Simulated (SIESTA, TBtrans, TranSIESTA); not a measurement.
# V chain with one Se atom in line: electron transport, part 3 of 4

A study of how the conductance of V chain with one Se atom in line changes with the level of theory. The current runs along the third cell vector; the first and last atoms are layers of the leads.

SIESTA 5.4.2, TranSIESTA 5.4.2 and TBtrans 5.4.2; PBE, numerical atomic orbitals (DZP), PseudoDojo norm-conserving files converted to PSML; other levels are named step by step (the session's first sound run).

So far, conductance (G₀): step 4 (transmission at zero bias, case PBE, DZP) 0.577.

**5. Self-consistent junction, 0 V**

This step: PBE, numerical atomic orbitals (DZP), PseudoDojo norm-conserving files converted to PSML; periodic run of the junction (SIESTA 5.4.2).

Changed here: periodic cell. A periodic run needs no contour and no self-energies in its cycle; at zero bias it agrees with the open one where the leads screen well.

File DEV.fdf:

```
SystemLabel DEV
NumberOfAtoms 13
NumberOfSpecies 2
%block ChemicalSpeciesLabel
  1 23 V
  2 34 Se
%endblock ChemicalSpeciesLabel
LatticeConstant 1.0 Ang
%block LatticeVectors
  9.000000 0.000000 0.000000
  0.000000 9.000000 0.000000
  0.000000 0.000000 28.534400
%endblock LatticeVectors
AtomicCoordinatesFormat Ang
%block AtomicCoordinatesAndAtomicSpecies
  4.500000 4.500000 1.100000 1
  4.500000 4.500000 3.300000 1
  4.500000 4.500000 5.500000 1
  4.500000 4.500000 7.700000 1
  4.500000 4.500000 9.900000 1
  4.500000 4.500000 12.100000 1
  4.500000 4.500000 14.267200 2
  4.500000 4.500000 16.434400 1
  4.500000 4.500000 18.634400 1
  4.500000 4.500000 20.834400 1
  4.500000 4.500000 23.034400 1
  4.500000 4.500000 25.234400 1
  4.500000 4.500000 27.434400 1
%endblock AtomicCoordinatesAndAtomicSpecies
%block DM.InitSpin
  1 2.00
  2 2.00
  3 2.00
  4 2.00
  5 2.00
  6 2.00
  8 2.00
  9 2.00
  10 2.00
  11 2.00
  12 2.00
  13 2.00
%endblock DM.InitSpin
XC.Functional GGA
XC.Authors PBE
PAO.BasisSize DZP
PAO.EnergyShift 0.01 Ry
PAO.SplitNorm 0.15
Mesh.Cutoff 300 Ry
ElectronicTemperature 300 K
Spin polarized
MaxSCFIterations 200
SCF.MustConverge true
SCF.DM.Tolerance 0.0001
SCF.H.Tolerance 0.001 eV
SCF.Mixer.Method Pulay
SCF.Mixer.Weight 0.05
SCF.Mixer.History 10
WriteMullikenPop 1
%block kgrid.MonkhorstPack
  1 0 0 0.0
  0 1 0 0.0
  0 0 6 0.0
%endblock kgrid.MonkhorstPack
%block TS.Elecs
  Left
  Right
%endblock TS.Elecs
%block TS.Elec.Left
  HS ELEC.TSHS
  DM-init bulk
  chemical-potential Left
  semi-inf-direction -A3
  electrode-position 1
  bulk true
  Eta 0.0001 eV
  Out-of-core true
  tbt.Out-of-core false
%endblock TS.Elec.Left
%block TS.Elec.Right
  HS ELEC.TSHS
  DM-init bulk
  chemical-potential Right
  semi-inf-direction +A3
  electrode-position end -1
  bulk true
  Eta 0.0001 eV
  Out-of-core true
  tbt.Out-of-core false
%endblock TS.Elec.Right
%block TS.ChemPots
  Left
  Right
%endblock TS.ChemPots
%block TS.ChemPot.Left
  mu V/2
  contour.eq
    begin
      C-Left
      T-Left
    end
%endblock TS.ChemPot.Left
%block TS.Contour.C-Left
  part circle
  from -90.0 eV + V/2 to -10 kT + V/2
  points 40
  method g-legendre
%endblock TS.Contour.C-Left
%block TS.Contour.T-Left
  part tail
  from prev to inf
  points 10
  method g-fermi
%endblock TS.Contour.T-Left
%block TS.ChemPot.Right
  mu -V/2
  contour.eq
    begin
      C-Right
      T-Right
    end
%endblock TS.ChemPot.Right
%block TS.Contour.C-Right
  part circle
  from -90.0 eV - V/2 to -10 kT - V/2
  points 40
  method g-legendre
%endblock TS.Contour.C-Right
%block TS.Contour.T-Right
  part tail
  from prev to inf
  points 10
  method g-fermi
%endblock TS.Contour.T-Right
TS.Elecs.Neglect.Principal true
TS.Contours.Eq.Pole 2.5 eV
%block TS.Contours.nEq
  neq
%endblock TS.Contours.nEq
%block TS.Contour.nEq.neq
  part line
  from -|V|/2 - 5 kT to |V|/2 + 5 kT
  delta 0.02 eV
  method mid-rule
%endblock TS.Contour.nEq.neq
SaveElectrostaticPotential true
DM.UseSaveDM true
SolutionMethod diagon
TS.HS.Save true
```

On the command line:

```sh
$ OMP_NUM_THREADS=1 mpirun -n 4 siesta DEV.fdf > periodic.scf0.out
```

The log of the run:

```text
[set-up: chosen lines alone; mixer, timer, moment and ruler lines and repeats of a warning are left out throughout]
                           *  WELCOME TO SIESTA  *
reinit: Reading from file DEV.fdf
reinit: System Label: DEV
Semicore shell(s) with  8 electrons included in the valence for V
Semicore shell(s) with 10 electrons included in the valence for Se
# WARNING: This information might be incomplete!
siesta: System type = chain
initatomlists: Number of atoms, orbitals, and projectors:     13   246   234
redata: Spin configuration                          = collinear
redata: Mesh Cutoff                                 =   300.0000 Ry
redata: Max. number of SCF Iter                     =      200
Total number of electrons:   172.000000
siesta: k-grid: Number of k-points = 4
Attempting to read DM from file... Failed...
InitMesh: MESH = 96 x 96 x 300 = 2764800
InitMesh: Mesh cutoff (required, used) =   300.000   305.497 Ry
[...]
iscf     Eharris(eV)        E_KS(eV)     FreeEng(eV)     dDmax    Ef(eV) dHmax(eV)
   scf:    1   -27237.026766   -27312.969859   -27313.016551  0.687819 -3.499341 21.208769
   scf:    2   -26972.166488   -27236.387706   -27236.429481  0.897827 -3.491924 40.904053
   scf:    3   -27340.448607   -27328.138889   -27328.185891  0.342602 -3.550165  6.817018
   scf:    4   -27332.674680   -27332.081433   -27332.131902  0.131420 -3.547416  3.796229
   scf:    5   -27332.979765   -27332.586800   -27332.643030  0.017902 -3.557478  2.759070
[... further lines left out ...]
   scf:  196   -27335.004498   -27335.002183   -27335.069951  0.026373 -3.132204  0.071187
   scf:  197   -27335.004355   -27335.002365   -27335.068690  0.015942 -3.128564  0.096324
   scf:  198   -27335.003612   -27335.002449   -27335.069744  0.015324 -3.132081  0.058308
   scf:  199   -27335.003041   -27335.002584   -27335.070321  0.006690 -3.133967  0.046377
   scf:  200   -27335.002155   -27335.002009   -27335.069148  0.013763 -3.130643  0.081989
SCF_NOT_CONV: SCF did not converge in maximum number of steps (required).
[...]
Stopping Program from Node:    0
```

Run time: 3.1 min. Hardware: 4 MPI ranks of Arm Neoverse V2, shared host; peak memory 1.2 GiB.

No converged result was reached; the numbers in the log don't describe the system.

The cycle did not settle within its cap; gentler mixing or a higher electronic temperature are the usual first tries.

**6. Self-consistent junction, 0 V, case two zetas on s and p semicore shells**

This step: PBE, numerical atomic orbitals (DZP), PseudoDojo norm-conserving files converted to PSML; open system by non-equilibrium Green functions (TranSIESTA 5.4.2).

Changed here: two zetas on s and p semicore shells. A second zeta on the semicore shells lowers the energy and can shift d bands. The electrode was run again at this level first.

DEV.fdf, as its differences from that of step 5:

```diff
@@ -53,4 +53,6 @@
 SCF.MustConverge true
-SCF.DM.Tolerance 0.0001
-SCF.H.Tolerance 0.001 eV
+SCF.DM.Tolerance 0.002
+SCF.H.Tolerance 0.03 eV
+TS.SCF.DM.Tolerance 0.0001
+TS.SCF.H.Tolerance 2.205e-04 Ry
 SCF.Mixer.Method Pulay
@@ -59,2 +61,13 @@
 WriteMullikenPop 1
+%block PAO.Basis
+V 4
+  n=3 0 2
+    0.0 0.0
+  n=4 0 2 P 1
+    0.0 0.0
+  n=3 1 2
+    0.0 0.0
+  n=3 2 2
+    0.0 0.0
+%endblock PAO.Basis
 %block kgrid.MonkhorstPack
@@ -147,3 +160,5 @@
 DM.UseSaveDM true
-SolutionMethod diagon
-TS.HS.Save true
+SolutionMethod transiesta
+TS.Voltage 0 eV
+TS.SCF.dQ.Converge false
+TS.Contours.nEq.Eta 0.005 eV
```

On the command line:

```sh
$ OMP_NUM_THREADS=1 mpirun -n 4 siesta DEV.fdf > semicore.scf0.out
```

The log of the run:

```text
[...]
initatomlists: Number of atoms, orbitals, and projectors:     13   294   234
siesta: k-grid: Number of k-points = 4
ts: Voltage                                         =    0.0000 Volts
Attempting to read DM, EDM from TSDE file... Failed...
Attempting to read DM from file... Failed...
InitMesh: MESH = 96 x 96 x 300 = 2764800
[...]
iscf     Eharris(eV)        E_KS(eV)     FreeEng(eV)     dDmax    Ef(eV) dHmax(eV)
[...]
ts-scf:   40   -34197.622387   -34197.612005   -34197.612005  0.000417 -3.206723  0.005554
[...]
ts-q:    68.049    51.033     0.413    51.033     0.414 -0.914E-01  0.187E+02
ts-scf:   43   -34197.625605   -34197.624748   -34197.624748  0.000086 -3.206723  0.001114
[...]
SCF Convergence by DM+H criterion
max |DM_out - DM_in|         :     0.0000863892
max |H_out - H_in|      (eV) :     0.0011144613
     Q(TS) - Q(dev)          :    -0.0914189236
SCF cycle converged after 43 iterations
Total charge                  [Q]  :     95.30794     76.60065    171.90858
Excess charge                [dQ]  : -9.14189E-02
siesta:         Total =  -27331.045839
siesta:         Fermi =      -3.206723
dhscf: Vacuum level (max, mean) =    0.214619   -0.174566 eV
Job completed
```

Wall time 79 s (4 MPI ranks); peak memory 1.2 GiB.

Mulliken moment by atom:

| atom | Mulliken moment (μB) |
| --- | --- |
| V1 | 1.62 |
| V2 | 1.62 |
| V3 | 1.59 |
| V4 | 1.30 |
| V5 | 0.10 |
| V6 | 3.19 |
| Se7 | -0.12 |
| V8 | 3.19 |
| V9 | 0.10 |
| V10 | 1.30 |
| V11 | 1.59 |
| V12 | 1.62 |
| V13 | 1.62 |

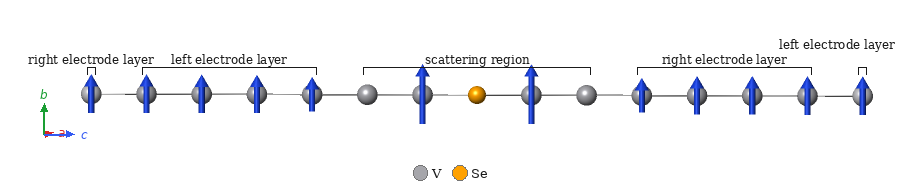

Mulliken moment as arrows, the longest 3.19 μB. Up and down stand for the sign. Arrows give size and sign along the axis of quantisation, drawn up and down the page. Each arrow also spans its atom, so small moments look longer than they are. Some periodic images of atoms are drawn too.

The open region is not held to a fixed charge; it ends 0.091 electron under neutrality, which can shift levels. The largest force on an atom between the electrode layers and over 3 Å from them is 4.5 eV/Å, so this geometry lies far from its minimum at this level.

**7. Transmission at zero bias, case two zetas on s and p semicore shells**

This step: PBE, numerical atomic orbitals (DZP), PseudoDojo norm-conserving files converted to PSML; open system by non-equilibrium Green functions (TBtrans 5.4.2).

File TBT.fdf:

```
TS.Voltage 0 eV
%block TBT.k
  1 0 0 0.0
  0 1 0 0.0
  0 0 1 0.0
%endblock TBT.k
%block TBT.Contour.line
  from -2.0125 eV to 2.0125 eV
  delta 0.025 eV
  method mid-rule
%endblock TBT.Contour.line
TBT.T.Bulk true
TBT.DOS.Gf true
TBT.T.Eig 3
TBT.Elecs.Eta 0.0001 eV
TBT.DOS.A true
TBT.Current.Orb true
%include DEV.fdf
```

On the command line:

```sh
$ OMP_NUM_THREADS=1 mpirun -n 4 tbtrans TBT.fdf > semicore.tbt0.out
```

The log of the run:

```text
[set-up: chosen lines alone; mixer, timer, moment and ruler lines and repeats of a warning are left out throughout]
                           *  WELCOME TO TBtrans  *
reinit: Reading from file TBT.fdf
reinit: System Label: DEV
tbt: Number of transport k-points = 1
tbt: Electronic temperature (reference)             =  300.0000 K
tbt: No applied bias
tbt:           >> Electrodes <<
tbt: >> Left
tbt:   Chemical shift                               =    0.000000 eV
tbt:   Electronic temperature                       =  300.000000 K
[...]
Left principal cell is perfect!
 Right principal cell is perfect!
Region (5): [A]-device
  [ 5 -- 9 ]
  [ 1 -- 4 ]
  [ 5 -- 8 ]
  [ 10 -- 13 ]
  [ 6 -- 9 ]
Region (2): [TRI] device region
tbt: [memory] sum of electrode and sparse: 1.543 MB
tbt: Estimated file size of DEV.TBT_UP.nc: 5.558 MB
[...]
Currents (ensure entire Fermi function window):
Left -> Right, V [V] / I [A]:  0.00000     V /  0.00000     A
Left -> Right, V [V] / P [W]:  0.00000     V /  0.00000     W
[...]
tbt: Estimated file size of DEV.TBT_DN.nc: 5.558 MB
[...]
Currents (ensure entire Fermi function window):
Left -> Right, V [V] / I [A]:  0.00000     V /  0.00000     A
Left -> Right, V [V] / P [W]:  0.00000     V /  0.00000     W
```

Elapsed: 6.7 s, on 4 MPI ranks; peak memory 0.21 GiB.

Each spin. The transmission by energy, zero at the Fermi level:

| energy (eV) | up | down |
| --- | --- | --- |
| -2.0000 | 0.421 | 0.0374 |
| -1.7500 | 2.03 | 0.0279 |
| -1.5000 | 2.57 | 0.0221 |
| -1.3000 | 2.69 | 0.0186 |
| -1.2500 | 2.67 | 0.0167 |
| -1.0000 | 2.23 | 0.0114 |
| -0.8750 | 1.92 | 0.880 |
| -0.7500 | 1.64 | 0.114 |
| -0.5000 | 1.32 | 0.101 |
| -0.2500 | 1.07 | 0.109 |
| 0.0000 | 0.928 | 0.133 |
| 0.2500 | 0.833 | 0.187 |
| 0.5000 | 0.760 | 0.342 |
| 0.7500 | 0.705 | 0.942 |
| 0.9500 | 0.511 | 1.50 |
| 1.0000 | 0.359 | 1.42 |
| 1.2500 | 0.315 | 0.356 |
| 1.5000 | 0.278 | 0.272 |
| 1.7500 | 0.250 | 0.322 |
| 2.0000 | 0.232 | 0.413 |

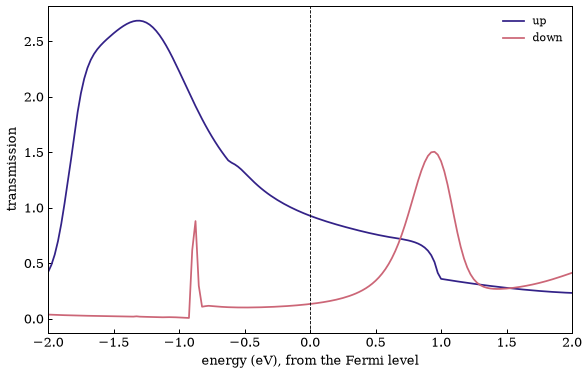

Transmission, plotted against energy.

The conductance is 0.531 G0, 8.1 % under that of the case PBE, DZP. The largest eigenchannels at the Fermi level pass 0.58, 0.16, 0.16, 0.10, 0.015 and 0.015. By hand: Mott's formula S = −(π²k²T/3e) d ln T/dE has the factor 7.33 µV/K × eV at 300 K; T(−0.05 eV) = 1.077 and T(+0.05 eV) = 1.046 give a slope of -0.294 per eV and S ≈ 2.16 µV/K, against 2.16 from the full integral.

**8. The junction at zero bias, case basis DZ**

This step: PBE, numerical atomic orbitals (DZ), PseudoDojo norm-conserving files converted to PSML; open system by non-equilibrium Green functions (TranSIESTA 5.4.2).

Changed here: basis DZ. A smaller basis is cheaper as a rule and a larger one more complete; the conductance shows what that is worth. The electrode was run again at this level first.

DEV.fdf, as its differences from that of step 6:

```diff
@@ -45,3 +45,3 @@
 XC.Authors PBE
-PAO.BasisSize DZP
+PAO.BasisSize DZ
 PAO.EnergyShift 0.01 Ry
@@ -61,13 +61,2 @@
 WriteMullikenPop 1
-%block PAO.Basis
-V 4
-  n=3 0 2
-    0.0 0.0
-  n=4 0 2 P 1
-    0.0 0.0
-  n=3 1 2
-    0.0 0.0
-  n=3 2 2
-    0.0 0.0
-%endblock PAO.Basis
 %block kgrid.MonkhorstPack
```

On the command line:

```sh
$ OMP_NUM_THREADS=1 mpirun -n 4 siesta DEV.fdf > dz.scf0.out
```

The log of the run:

```text
[...]
initatomlists: Number of atoms, orbitals, and projectors:     13   205   234
siesta: k-grid: Number of k-points = 4
ts: Voltage                                         =    0.0000 Volts
Attempting to read DM, EDM from TSDE file... Failed...
Attempting to read DM from file... Failed...
InitMesh: MESH = 96 x 96 x 300 = 2764800
[...]
iscf     Eharris(eV)        E_KS(eV)     FreeEng(eV)     dDmax    Ef(eV) dHmax(eV)
[...]
ts-scf:   19   -34246.360709   -34246.360764   -34246.360764  0.000289 -2.283394  0.002927
[...]
ts-q:    67.625    51.382     0.499    51.382     0.499  0.562E-02  0.203E+02
ts-scf:   22   -34246.361728   -34246.361393   -34246.361393  0.000077 -2.283394  0.002281
[...]
SCF Convergence by DM+H criterion
max |DM_out - DM_in|         :     0.0000769424
max |H_out - H_in|      (eV) :     0.0022813832
     Q(TS) - Q(dev)          :     0.0056151228
SCF cycle converged after 22 iterations
Total charge                  [Q]  :     96.12929     75.87633    172.00562
Excess charge                [dQ]  :  5.61512E-03
siesta:         Total =  -27321.823827
siesta:         Fermi =      -2.283394
dhscf: Vacuum level (max, mean) =    0.473999   -0.050052 eV
Job completed
```

The job ended after 38 s (4 MPI ranks; peak memory 1.2 GiB).

Mulliken moment by atom:

| atom | Mulliken moment (μB) |
| --- | --- |
| V1 | 1.65 |
| V2 | 1.65 |
| V3 | 1.66 |
| V4 | 1.62 |
| V5 | 0.72 |
| V6 | 2.90 |
| Se7 | -0.15 |
| V8 | 2.90 |
| V9 | 0.72 |
| V10 | 1.62 |
| V11 | 1.66 |
| V12 | 1.65 |
| V13 | 1.65 |

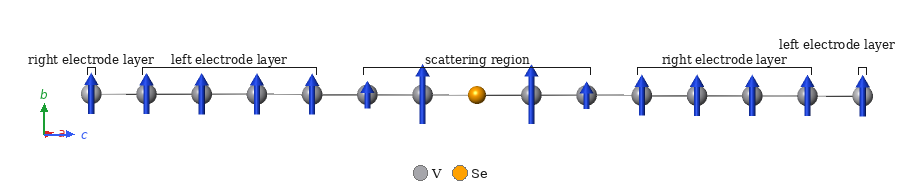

Mulliken moment as arrows, the longest 2.90 μB. Up and down stand for the sign. Arrows give size and sign along the axis of quantisation, drawn up and down the page. Each arrow also spans its atom, so small moments look longer than they are. Some periodic images of atoms are drawn too.

The open region is not held to a fixed charge; it ends 0.0056 electron over neutrality, which is small. The largest force on an atom between the electrode layers and over 3 Å from them is 4.3 eV/Å, so this geometry lies far from its minimum at this level.

**9. T(E) at 0 V, case basis DZ**

This step: PBE, numerical atomic orbitals (DZ), PseudoDojo norm-conserving files converted to PSML; open system by non-equilibrium Green functions (TBtrans 5.4.2).

TBT.fdf is that of step 7.

On the command line:

```sh
$ OMP_NUM_THREADS=1 mpirun -n 4 tbtrans TBT.fdf > dz.tbt0.out
```

The log of the run:

```text
[set-up: chosen lines alone; mixer, timer, moment and ruler lines and repeats of a warning are left out throughout]
                           *  WELCOME TO TBtrans  *
reinit: Reading from file TBT.fdf
reinit: System Label: DEV
tbt: Number of transport k-points = 1
tbt: Electronic temperature (reference)             =  300.0000 K
tbt: No applied bias
tbt:           >> Electrodes <<
tbt: >> Left
tbt:   Chemical shift                               =    0.000000 eV
tbt:   Electronic temperature                       =  300.000000 K
[...]
Left principal cell is perfect!
 Right principal cell is perfect!
Region (5): [A]-device
  [ 5 -- 9 ]
  [ 1 -- 4 ]
  [ 5 -- 8 ]
  [ 10 -- 13 ]
  [ 6 -- 9 ]
Region (2): [TRI] device region
tbt: [memory] sum of electrode and sparse: 792.285 kB
tbt: Estimated file size of DEV.TBT_UP.nc: 2.789 MB
[...]
Currents (ensure entire Fermi function window):
Left -> Right, V [V] / I [A]:  0.00000     V /  0.00000     A
Left -> Right, V [V] / P [W]:  0.00000     V /  0.00000     W
[...]
tbt: Estimated file size of DEV.TBT_DN.nc: 2.789 MB
[...]
Currents (ensure entire Fermi function window):
Left -> Right, V [V] / I [A]:  0.00000     V /  0.00000     A
Left -> Right, V [V] / P [W]:  0.00000     V /  0.00000     W
```

Elapsed: 3.5 s, on 4 MPI ranks; peak memory 0.21 GiB.

Each spin. The transmission by energy, zero at the Fermi level:

| energy (eV) | up | down |
| --- | --- | --- |
| -2.0000 | 0.789 | 0.144 |
| -1.7500 | 1.59 | 0.116 |
| -1.5000 | 2.24 | 0.0848 |
| -1.2500 | 2.52 | 0.412 |
| -1.0000 | 2.58 | 0.471 |
| -0.7500 | 2.55 | 0.443 |
| -0.5000 | 2.46 | 0.423 |
| -0.2500 | 2.31 | 0.418 |
| 0.0000 | 2.12 | 0.426 |
| 0.2500 | 1.92 | 0.448 |
| 0.5000 | 1.73 | 0.485 |
| 0.7500 | 1.56 | 0.543 |
| 1.0000 | 1.43 | 0.627 |
| 1.2500 | 1.32 | 0.746 |
| 1.5000 | 1.24 | 0.906 |
| 1.7500 | 1.18 | 1.10 |
| 2.0000 | 1.14 | 1.33 |

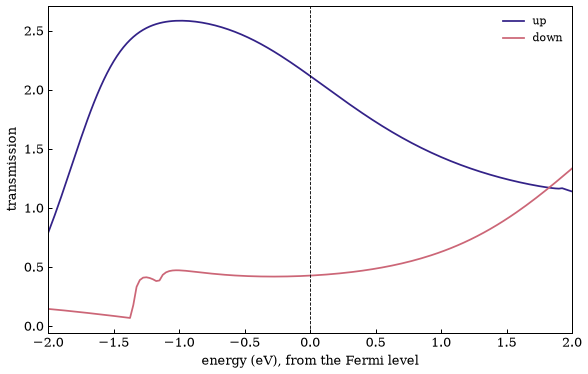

Transmission, plotted against energy.

The conductance is 1.27 G0, 2.2 times that of the case PBE, DZP. The largest eigenchannels at the Fermi level pass 0.81, 0.81, 0.49, 0.20, 0.11 and 0.11.

**10. The junction at zero bias**

This step: PBE, numerical atomic orbitals (TZP), PseudoDojo norm-conserving files converted to PSML; open system by non-equilibrium Green functions (TranSIESTA 5.4.2).

Changed here: basis TZP, energy shift 0.002 Ry. A smaller basis is cheaper as a rule and a larger one more complete; the conductance shows what that is worth. The electrode was run again at this level first.

DEV.fdf, as its differences from that of step 8:

```diff
@@ -45,4 +45,4 @@
 XC.Authors PBE
-PAO.BasisSize DZ
-PAO.EnergyShift 0.01 Ry
+PAO.BasisSize TZP
+PAO.EnergyShift 0.002 Ry
 PAO.SplitNorm 0.15
```

On the command line:

```sh
$ OMP_NUM_THREADS=1 mpirun -n 4 siesta DEV.fdf > long.scf0.out
```

The log of the run:

```text
[set-up: chosen lines alone; mixer, timer, moment and ruler lines and repeats of a warning are left out throughout]
                           *  WELCOME TO SIESTA  *
reinit: Reading from file DEV.fdf
reinit: System Label: DEV
Semicore shell(s) with  8 electrons included in the valence for V
Semicore shell(s) with 10 electrons included in the valence for Se
# WARNING: This information might be incomplete!
siesta: System type = bulk
initatomlists: Number of atoms, orbitals, and projectors:     13   322   234
redata: Spin configuration                          = collinear
redata: Mesh Cutoff                                 =   300.0000 Ry
redata: Max. number of SCF Iter                     =      200
Total number of electrons:   172.000000
siesta: k-grid: Number of k-points = 4
ts: Voltage                                         =    0.0000 Volts
ts: Electronic temperature                          =  300.000000 K
ts: Solution method                                 =    BTD
ts:           >> Electrodes <<
ts: >> Left
ts:   Semi-infinite direction for electrode         = negative wrt. E3
ts:   Chemical shift                                =    0.000000 eV
ts:   Electronic temperature                        =  300.000000 K
ts:   Bulk H, S in electrode region                 =    T
ts: >> Right
ts:   Semi-infinite direction for electrode         = positive wrt. E3
ts:   Chemical shift                                =    0.000000 eV
ts:   Electronic temperature                        =  300.000000 K
ts:   Bulk H, S in electrode region                 =    T
ts:            >> Residual contour <<
ts:    Number of poles                              =   16
ts:          >> Equilibrium contour <<
 Left principal cell is perfect!
 Right principal cell is perfect!
Attempting to read DM, EDM from TSDE file... Failed...
Attempting to read DM from file... Failed...
transiesta: Initialization run using siesta
InitMesh: MESH = 96 x 96 x 300 = 2764800
InitMesh: Mesh cutoff (required, used) =   300.000   305.497 Ry
[...]
iscf     Eharris(eV)        E_KS(eV)     FreeEng(eV)     dDmax    Ef(eV) dHmax(eV)
   scf:    1   -27179.622317   -27309.593732   -27309.655140  0.899036 -5.434161 22.804599
   scf:    2   -26873.455040   -27216.694541   -27216.770677  0.621782 -5.495482 72.480394
   scf:    3   -27372.755250   -27318.711194   -27318.790783  0.187860 -5.284364 33.018250
   scf:    4   -27340.582640   -27337.250446   -27337.334022  0.206195 -5.165026 17.226064
   scf:    5   -27308.065198   -27333.512976   -27333.585710  0.268849 -4.440083 13.556621
[... further lines left out ...]
ts-scf:  198   -33606.033583   -33496.393373   -33496.393373 30.992313 -3.991762317.081750
ts-q:   105.049    50.823   -21.149    50.823   -21.577 -0.685E+01  0.123E+02
ts-scf:  199   -33496.963135   -33500.575780   -33500.575780  6.456359 -3.991762306.956241
ts-q:   105.957    50.823   -23.973    50.823   -21.092 -0.829E+01  0.968E+01
ts-scf:  200   -33504.572000   -33438.713959   -33438.713959 94.950479 -3.991762208.446304
SCF_NOT_CONV: SCF did not converge in maximum number of steps (required).
[...]
Stopping Program from Node:    0
```

Wall time 5.7 min (4 MPI ranks); peak memory 1.4 GiB.

No converged result was reached; the numbers in the log don't describe the system.

The cycle did not converge within its cap.

(Part 3 of 4 ends here.)

[Logs are printed without paths, hosts, clocks, repeated set-up lines and the standing remarks that a program may print on its own settings, such as how far it seeks lower states.]

[Hosts, paths, dates, database ids (printed as entryN), source tags and the programs' standing remarks are cut or masked in the printed files.]

[The hand estimate by Mott's formula is printed only where it lies within 25 % of the full integral.]
